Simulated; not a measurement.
## Run report: Si3H7Cl, molecular dynamics (part 2 of 2)

Si3H7Cl; RHF/def2-SVP. It belongs to a series of runs on one base structure; here: dynamics from the start.

Log, continued
```
md step   129: t =    32.25 fs  T =   181.3 K (target 785.8 K)  F+E_penalty+E_count = -36190.74835007 eV  E_kin = 0.257798 eV  (23 SCF iters)
md step   130: t =    32.50 fs  T =   176.0 K (target 791.2 K)  F+E_penalty+E_count = -36190.74858235 eV  E_kin = 0.250222 eV  (23 SCF iters)
md step   131: t =    32.75 fs  T =   175.3 K (target 796.5 K)  F+E_penalty+E_count = -36190.74907071 eV  E_kin = 0.249316 eV  (23 SCF iters)
md step   132: t =    33.00 fs  T =   171.6 K (target 801.8 K)  F+E_penalty+E_count = -36190.75047549 eV  E_kin = 0.243982 eV  (23 SCF iters)
md step   133: t =    33.25 fs  T =   168.6 K (target 807.1 K)  F+E_penalty+E_count = -36190.75219152 eV  E_kin = 0.239736 eV  (22 SCF iters)
md step   134: t =    33.50 fs  T =   176.2 K (target 812.4 K)  F+E_penalty+E_count = -36190.75378370 eV  E_kin = 0.250465 eV  (22 SCF iters)
md step   135: t =    33.75 fs  T =   201.6 K (target 817.7 K)  F+E_penalty+E_count = -36190.75554660 eV  E_kin = 0.286704 eV  (22 SCF iters)
md step   136: t =    34.00 fs  T =   204.4 K (target 823.0 K)  F+E_penalty+E_count = -36190.75658734 eV  E_kin = 0.290576 eV  (22 SCF iters)
md step   137: t =    34.25 fs  T =   215.1 K (target 828.3 K)  F+E_penalty+E_count = -36190.75630664 eV  E_kin = 0.305819 eV  (22 SCF iters)
md step   138: t =    34.50 fs  T =   208.8 K (target 833.6 K)  F+E_penalty+E_count = -36190.75455331 eV  E_kin = 0.296834 eV  (22 SCF iters)
md step   139: t =    34.75 fs  T =   211.7 K (target 838.9 K)  F+E_penalty+E_count = -36190.75101949 eV  E_kin = 0.301027 eV  (22 SCF iters)
md step   140: t =    35.00 fs  T =   196.9 K (target 844.2 K)  F+E_penalty+E_count = -36190.74598765 eV  E_kin = 0.279901 eV  (22 SCF iters)
md step   141: t =    35.25 fs  T =   206.1 K (target 849.6 K)  F+E_penalty+E_count = -36190.73968332 eV  E_kin = 0.293045 eV  (22 SCF iters)
md step   142: t =    35.50 fs  T =   207.5 K (target 854.9 K)  F+E_penalty+E_count = -36190.73196243 eV  E_kin = 0.295040 eV  (22 SCF iters)
md step   143: t =    35.75 fs  T =   219.0 K (target 860.2 K)  F+E_penalty+E_count = -36190.72267737 eV  E_kin = 0.311333 eV  (22 SCF iters)
md step   144: t =    36.00 fs  T =   220.7 K (target 865.5 K)  F+E_penalty+E_count = -36190.71139430 eV  E_kin = 0.313861 eV  (22 SCF iters)
md step   145: t =    36.25 fs  T =   222.3 K (target 870.8 K)  F+E_penalty+E_count = -36190.69875280 eV  E_kin = 0.316019 eV  (22 SCF iters)
md step   146: t =    36.50 fs  T =   225.4 K (target 876.1 K)  F+E_penalty+E_count = -36190.68578104 eV  E_kin = 0.320491 eV  (26 SCF iters)
md step   147: t =    36.75 fs  T =   207.1 K (target 881.4 K)  F+E_penalty+E_count = -36190.67317385 eV  E_kin = 0.294483 eV  (22 SCF iters)
md step   148: t =    37.00 fs  T =   205.3 K (target 886.7 K)  F+E_penalty+E_count = -36190.66105505 eV  E_kin = 0.291954 eV  (22 SCF iters)
md step   149: t =    37.25 fs  T =   183.2 K (target 892.0 K)  F+E_penalty+E_count = -36190.64967049 eV  E_kin = 0.260462 eV  (22 SCF iters)
these checks for a lower state are left out or cut short: starts, cluster_reference, orbital_swaps, neighbouring_geometries, increment
1083 factors; integrals over basis functions are off by at most 2.1e-4 eV
mean field -36190.63950526 eV, -1329.9814709219 hartree, gradient 4.1e-5 eV, S^2 0.000000; 0 other end points of the search recorded, 0 dependent functions left out
the calculation of the forces begins
reference -36190.63950526 eV, -1329.9814709219 hartree; 33, 33 occupied and 74, 74 virtual orbitals, 1083 factors
1083 factors; integrals over basis functions are off by at most 2.1e-4 eV
mean field evaluation 832: about -36190.4251 eV, gradient 6.8e0 eV
mean field -36190.63950526 eV, -1329.9814709219 hartree, gradient 4.1e-5 eV, S^2 0.000000; 1 other end points of the search recorded, 0 dependent functions left out
the calculation of the forces begins
reference -36190.63950526 eV, -1329.9814709219 hartree; 33, 33 occupied and 74, 74 virtual orbitals, 1083 factors
md step   150: t =    37.50 fs  T =   176.8 K (target 897.3 K)  F+E_penalty+E_count = -36190.63950526 eV  E_kin = 0.251420 eV  (26 SCF iters)
```

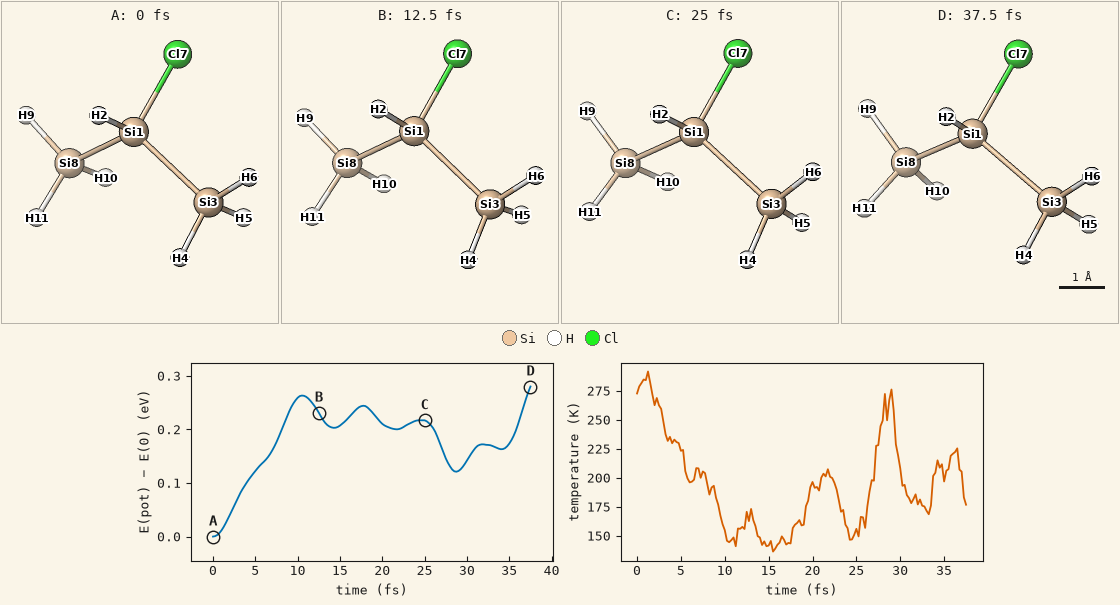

Fig. 1: Frames of the molecular dynamics (ball-and-stick, seen at a tilt) above the curves, on which the letters mark them. The trajectory kept here has 151 frames over 37.5 fs. The temperature starts at 273 K, ranges from 136 to 292 K and averages 195 K over the second half. The potential energy ends 0.280 eV above its first value. After an unweighted best fit of the last frame on the first, the root-mean-square displacement is 0.18 Å, and H11 has moved furthest (0.30 Å).

```
Total energy: -36190.63950526 eV, -1329.9814709219 hartree
Atom 0 at     0.132375    -0.203975     0.124456 Å, force     0.187622     1.209829    -0.789801 eV/Å
Atom 1 at     0.518329    -0.318599     1.525056 Å, force    -0.073027    -0.452357     0.436129 eV/Å
Atom 2 at     2.206968     0.334873    -0.996525 Å, force     0.707334    -0.201261     0.536394 eV/Å
Atom 3 at     3.152933    -0.823541    -0.792408 Å, force    -0.366381     0.161830    -0.135083 eV/Å
Atom 4 at     2.096283     0.578344    -2.453240 Å, force    -0.170521     0.043844     0.042235 eV/Å
Atom 5 at     2.936540     1.495008    -0.332705 Å, force    -0.659571    -0.388726    -0.287027 eV/Å
Atom 6 at    -0.989066     1.622380     0.081002 Å, force     0.154688    -0.573200    -0.105670 eV/Å
Atom 7 at    -1.241429    -1.939113    -0.780807 Å, force    -1.091015     0.092688    -0.526873 eV/Å
Atom 8 at    -2.609068    -1.932201    -0.083824 Å, force     0.809693     0.198922    -0.522420 eV/Å
Atom 9 at    -1.387145    -1.898191    -2.314128 Å, force     0.040982     0.384841     1.047361 eV/Å
Atom 10 at    -0.678243    -3.257075    -0.542680 Å, force     0.460195    -0.476410     0.304755 eV/Å
Dipole moment:     0.124854    -0.373310    -0.028614 e Å
```

Trajectory as extended XYZ (Å, eV, eV/Å), 9 of the 151 frames kept, from step=0 to step=150
```
11
Properties=species:S:1:pos:R:3:forces:R:3 step=0 time_fs=0.0 energy=-36190.91967 temperature=272.7
Si    0.1034   -0.1769    0.1924   -0.0004   0.0058  -0.0042
H     0.2910   -0.4549    1.6344   -0.0045  -0.0003   0.0001
Si    2.1980    0.1680   -0.8567   -0.0034  -0.0020  -0.0094
H     3.0209   -1.0609   -0.7311   -0.0020   0.0027  -0.0004
H     1.9812    0.4606   -2.2937    0.0042   0.0000   0.0067
H     2.9059    1.3029   -0.2199   -0.0039  -0.0053   0.0003
Cl   -0.9757    1.6203    0.0332    0.0006   0.0000   0.0035
Si   -1.2098   -1.8718   -0.8126    0.0060  -0.0069   0.0056
H    -2.5217   -1.9722   -0.1315    0.0065   0.0033  -0.0011
H    -1.4161   -1.5461   -2.2435    0.0000   0.0005   0.0004
H    -0.4993   -3.1709   -0.7085   -0.0030   0.0022  -0.0013
11
Properties=species:S:1:pos:R:3:forces:R:3 step=19 time_fs=4.8 energy=-36190.80217 temperature=230.0
Si    0.1072   -0.1654    0.1863   -0.0273  -0.3906   0.6212
H     0.2291   -0.4361    1.6666    0.1029   0.0437  -0.5633
Si    2.2129    0.1756   -0.8821    0.0312   0.4355  -0.5226
H     3.1421   -0.9756   -0.7613   -0.1972  -0.0914   0.0129
H     1.9309    0.4582   -2.3391    0.0707  -0.2191   0.4639
H     2.9168    1.3723   -0.3461   -0.1720  -0.0958   0.0995
Cl   -0.9799    1.6217    0.0511    0.0145   0.0300  -0.1297
Si   -1.2241   -1.8860   -0.8061    0.4159  -0.7782  -0.0271
H    -2.5483   -2.0350   -0.1906   -0.2150   0.2014   0.2370
H    -1.3870   -1.6517   -2.2345   -0.1247   0.4170  -0.5188
H    -0.5943   -3.2560   -0.7865    0.1010   0.4476   0.3271
11
Properties=species:S:1:pos:R:3:forces:R:3 step=38 time_fs=9.5 energy=-36190.67094 temperature=167.4
Si    0.1097   -0.1588    0.1844   -0.0459  -0.3973  -0.5458
H     0.1882   -0.3997    1.6108    0.2890  -0.2352   0.5990
Si    2.2335    0.1911   -0.9128   -0.0621   0.3729   0.3692
H     3.2164   -0.9287   -0.7916   -0.3565   0.0778  -0.0291
H     1.8951    0.4883   -2.3077   -0.0371  -0.2188  -0.4066
H     2.8778    1.4414   -0.4196   -0.1031  -0.2003   0.2044
Cl   -0.9820    1.6196    0.0666   -0.0250   0.1343  -0.2369
Si   -1.2359   -1.9020   -0.8017   -0.6247   0.1793  -1.1829
H    -2.6113   -2.0802   -0.2239    0.3923   0.3708   0.0410
H    -1.3855   -1.6831   -2.3041   -0.0216   0.3469   0.7076
H    -0.6588   -3.2400   -0.8297    0.5946  -0.4304   0.4801
11
Properties=species:S:1:pos:R:3:forces:R:3 step=56 time_fs=14.0 energy=-36190.71584 temperature=148.6
Si    0.1118   -0.1552    0.1796    0.1178  -0.6924   0.2193
H     0.2126   -0.3845    1.6503    0.2209  -0.1225  -0.2552
Si    2.2523    0.2109   -0.9354   -0.9907   0.4588   0.1213
H     3.2365   -0.8782   -0.8287   -0.0369  -0.1929   0.0057
H     1.8553    0.5058   -2.3278    0.1039  -0.2774  -0.2220
H     2.8193    1.4783   -0.4475    0.1635   0.0574   0.3004
Cl   -0.9844    1.6206    0.0781   -0.0341   0.1655  -0.2656
Si   -1.2513   -1.9178   -0.8013    0.6097   0.1556  -0.8128
H    -2.5936   -2.0568   -0.2467   -0.3499   0.1830   0.3630
H    -1.3799   -1.6447   -2.2663   -0.0464   0.2110   0.2039
H    -0.6273   -3.2638   -0.7853    0.2422   0.0539   0.3420
11
Properties=species:S:1:pos:R:3:forces:R:3 step=75 time_fs=18.8 energy=-36190.68657 temperature=159.0
Si    0.1193   -0.1558    0.1692    0.0785  -0.8688   0.5666
H     0.2414   -0.3944    1.6631    0.1885  -0.0167  -0.6838
Si    2.2643    0.2284   -0.9515   -1.4941   0.4273  -0.7519
H     3.2346   -0.8668   -0.8860    0.1181  -0.2446   0.1440
H     1.8646    0.4726   -2.4116    0.3425  -0.1854   0.7846
H     2.7944    1.4881   -0.4062    0.2206   0.0586   0.1007
Cl   -0.9832    1.6206    0.0830   -0.0013   0.1449  -0.2516
Si   -1.2617   -1.9336   -0.8036    0.9417  -0.2502   0.6709
H    -2.6294   -1.9978   -0.2437    0.0721   0.0296   0.1818
H    -1.3697   -1.5970   -2.2077   -0.0679   0.0615  -0.7567
H    -0.5699   -3.2998   -0.6730   -0.3986   0.8439  -0.0045
11
Properties=species:S:1:pos:R:3:forces:R:3 step=94 time_fs=23.5 energy=-36190.70645 temperature=172.3
Si    0.1299   -0.1645    0.1593   -0.1516  -0.4721  -0.5257
H     0.3173   -0.4245    1.5904    0.1846  -0.0785   0.2630
Si    2.2605    0.2553   -0.9673   -0.4307   0.1068   0.6021
H     3.2213   -0.8883   -0.8981   -0.1815   0.2035   0.2444
H     1.9628    0.4320   -2.3971   -0.0286   0.2391  -0.1905
H     2.8241    1.5128   -0.3366   -0.1103  -0.5667  -0.3669
Cl   -0.9829    1.6256    0.0848    0.1203  -0.0839  -0.1393
Si   -1.2605   -1.9506   -0.8035   -0.2663   1.4434   0.0533
H    -2.6695   -1.9534   -0.1936    0.9581  -0.0876  -0.3233
H    -1.3668   -1.5509   -2.2642    0.0116  -0.5156   0.5477
H    -0.5461   -3.2203   -0.5716   -0.1056  -0.1885  -0.1649
11
Properties=species:S:1:pos:R:3:forces:R:3 step=112 time_fs=28.0 energy=-36190.78871 temperature=249.4
Si    0.1358   -0.1755    0.1453   -0.0672  -0.0827  -0.4542
H     0.4114   -0.4305    1.5728    0.0186  -0.0594   0.0872
Si    2.2500    0.2870   -0.9779   -0.4700  -0.1459   0.7720
H     3.1899   -0.8402   -0.8656    0.0923  -0.2478   0.2294
H     2.0408    0.4560   -2.4036   -0.1978   0.3119  -0.6032
H     2.8601    1.4874   -0.3454   -0.0948  -0.0580  -0.1355
Cl   -0.9836    1.6272    0.0861    0.1700  -0.2601  -0.0615
Si   -1.2604   -1.9503   -0.8020    0.9296   1.0581   0.1951
H    -2.5877   -1.9482   -0.1804   -0.2403  -0.0233   0.0715
H    -1.3354   -1.6324   -2.2514   -0.1007  -0.2721   0.0540
H    -0.5515   -3.2127   -0.5224   -0.0398  -0.2207  -0.1547
11
Properties=species:S:1:pos:R:3:forces:R:3 step=131 time_fs=32.8 energy=-36190.74907 temperature=175.3
Si    0.1327   -0.1878    0.1328    0.3740   0.4955   0.0502
H     0.4924   -0.3849    1.5819   -0.2488  -0.1310  -0.4638
Si    2.2331    0.3160   -0.9896   -0.0943  -0.9143  -0.2060
H     3.1938   -0.8225   -0.8115   -0.3314  -0.0018  -0.0256
H     2.0696    0.4983   -2.4691   -0.0854   0.1270   0.3720
H     2.9303    1.4405   -0.3647   -0.1302   0.4992   0.0908
Cl   -0.9872    1.6287    0.0799    0.1729  -0.4513  -0.0563
Si   -1.2492   -1.9412   -0.7940    0.9327  -0.5083   1.3249
H    -2.5594   -1.9200   -0.1144   -0.1204   0.0766  -0.1251
H    -1.3239   -1.7772   -2.2230   -0.2042   0.1508  -0.8010
H    -0.5926   -3.2851   -0.4950   -0.2650   0.6577  -0.1601
11
Properties=species:S:1:pos:R:3:forces:R:3 step=150 time_fs=37.5 energy=-36190.63950 temperature=176.8
Si    0.1324   -0.2040    0.1245    0.1876   1.2098  -0.7898
H     0.5183   -0.3186    1.5251   -0.0730  -0.4524   0.4361
Si    2.2070    0.3349   -0.9965    0.7073  -0.2013   0.5364
H     3.1529   -0.8235   -0.7924   -0.3664   0.1618  -0.1351
H     2.0963    0.5783   -2.4532   -0.1705   0.0438   0.0422
H     2.9365    1.4950   -0.3327   -0.6596  -0.3887  -0.2870
Cl   -0.9891    1.6224    0.0810    0.1547  -0.5732  -0.1057
Si   -1.2414   -1.9391   -0.7808   -1.0910   0.0927  -0.5269
H    -2.6091   -1.9322   -0.0838    0.8097   0.1989  -0.5224
H    -1.3871   -1.8982   -2.3141    0.0410   0.3848   1.0474
H    -0.6782   -3.2571   -0.5427    0.4602  -0.4764   0.3048
```

The run was set up as follows.

The input
```yaml
crystal:
  periodic: [false, false, false]
  atoms:
    - { symbol: Si, position_ang: [0.103362, -0.176863, 0.192377] }
    - { symbol: H, position_ang: [0.291031, -0.454883, 1.634414] }
    - { symbol: Si, position_ang: [2.19795, 0.16805, -0.856676] }
    - { symbol: H, position_ang: [3.020904, -1.060908, -0.731106] }
    - { symbol: H, position_ang: [1.981188, 0.460564, -2.293715] }
    - { symbol: H, position_ang: [2.905889, 1.302891, -0.219852] }
    - { symbol: Cl, position_ang: [-0.975652, 1.620327, 0.033157] }
    - { symbol: Si, position_ang: [-1.209841, -1.871754, -0.812559] }
    - { symbol: H, position_ang: [-2.521657, -1.972186, -0.131508] }
    - { symbol: H, position_ang: [-1.416066, -1.546095, -2.243529] }
    - { symbol: H, position_ang: [-0.499308, -3.170943, -0.708503] }
basis:
  gaussian: { orbitals: def2-SVP }
hamiltonian:
  xc: hf
md:
  timestep: 0.25
  n_steps: 150
  ensemble: nvt_langevin
  temperature: 300.0
  initial_velocities: maxwell_boltzmann
  seed: 172420
  friction: 0.01
  temperature_schedule:
    - { n_steps: 37, end_temperature: 300.0 }
    - { n_steps: 113, end_temperature: 900.0 }
```

Launch command:
```bash
dft run input.yaml --threads 1 --pin off --max-ram 2048MiB --backend cpu --events-out ev --progress --plain --runs-dir out
```

Results in brief

```csv
quantity,value
outcome,finished
mean temperature over the second half,195 K
trajectory,"150 steps, 37.5 fs"
ensemble,nvt_langevin
temperature in the input,300.0 K
time step,0.25 fs
potential energy (last step),−36190.6395 eV
mean-field energy (last step),−36190.6395 eV
largest force (length of the vector) (last step),1.457 eV/Å
hardware,"1 thread of Intel Xeon (Granite Rapids), 32 GiB of memory available, shared host"
wall time,3.9 min
peak memory,0.23 GiB
```

So short a trajectory is not equilibrated. The logged temperature at the start can lie below the typed one, since it is counted over all degrees of freedom. The thermostat's set value was ramped during the run, so the run isn't at equilibrium.
